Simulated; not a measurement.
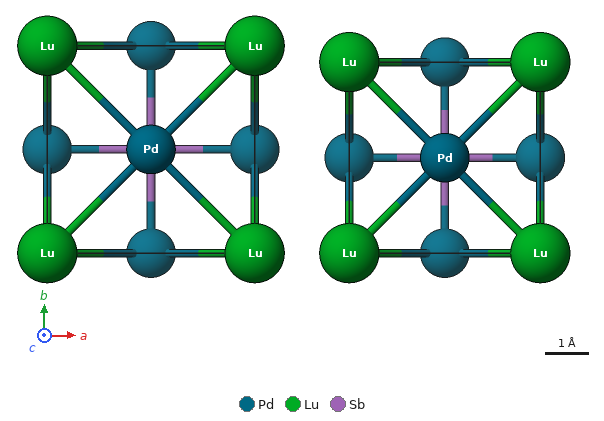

Two geometries of crystalline LuSbPd₃ (a generated structure, set up in Pm-3m), drawn at one scale. One is the start of a relaxation, the other its converged end. A ball-and-stick model of the cell of the calculation, seen along the c axis.

All numbers below come from an electronic-structure code, DFT, PAW plane waves, r2SCAN. Set-up: plane-wave cutoff 500 eV; k-point mesh 4 × 4 × 4; occupations cold; smearing width 0.05 eV; no spin polarisation; cell and atoms relaxed; at most 40 steps.

**Which of the two is the end point?**

The left one is the relaxed one. After 4 accepted moves (5 points after the start) the energy has fallen by 543 meV per atom. All forces vanish by symmetry, so only the cell relaxes. Pressure: 43.74 GPa at the start and 0.02 GPa at the end. The SCF was repeated once at an unchanged geometry on a basis and grid sized afresh for the cell, which shifted the energy by 5.7 meV per atom at most. The atoms keep their places relative to the cell (all moves are under 0.005 Å). Cell: a = b = c 4.480 → 4.864 Å (+8.6 %). Volume +28.0 %. Among the contacts that change: Lu–Sb 3.880 → 4.212 Å, Lu–Pd 3.168 → 3.439 Å, Pd–Sb 2.240 → 2.432 Å. The space group stays Pm-3m (No. 221).

Time and hardware: the run behind this (5 atoms in its input) took 74 s on one thread of Arm Neoverse V2, with a peak memory of 0.63 GiB. The command was `dft run input.yaml --threads 1 --pin off --max-ram 2560MiB --backend cpu --events-out ev --progress --plain --runs-dir out`. The host was shared, and the program was a development build.
